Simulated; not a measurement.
# Structure of Mg₃ZnO₄

Mg₃ZnO₄ (space group Pm3̄m, No. 221), with a = 4.229 Å. This is the relaxed structure, by PBEsol.

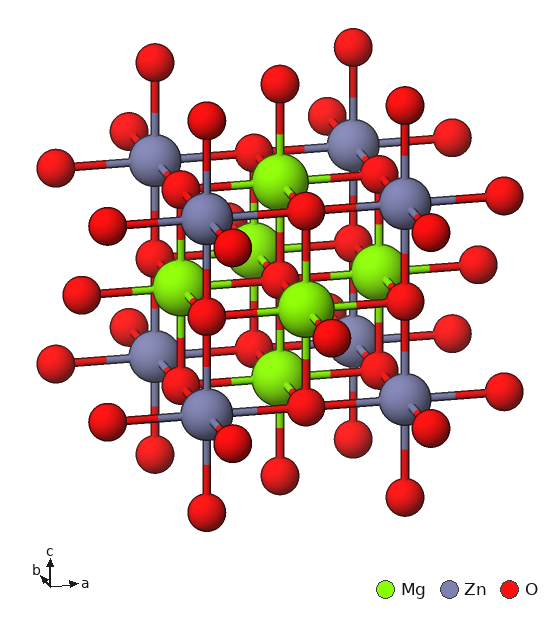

Atoms beyond the cell are drawn where they complete the neighbours of those inside.

Around each Mg lie six O, at the corners of a regular octahedron, 2.11 Å away. Each Zn has six O neighbours, 2.11 Å away, at the corners of a regular octahedron. The MgO₆ octahedra share edges and corners with one another. The ZnO₆ octahedra share corners with one another. Taken together, the bonds run through the whole crystal in three dimensions.

With 1 formula unit in a cell of 75.6 Å³ the density is 4.44 g/cm³. The structure was constructed for the calculation and doesn't come from an experiment.

Cost of the run (cell relaxation, PBEsol, Mg3ZnO4, 8 atoms, k-mesh 6×6×6, cutoff 420 eV): 4.2 s of wall time on 4 threads of Arm Neoverse V1, shared host.
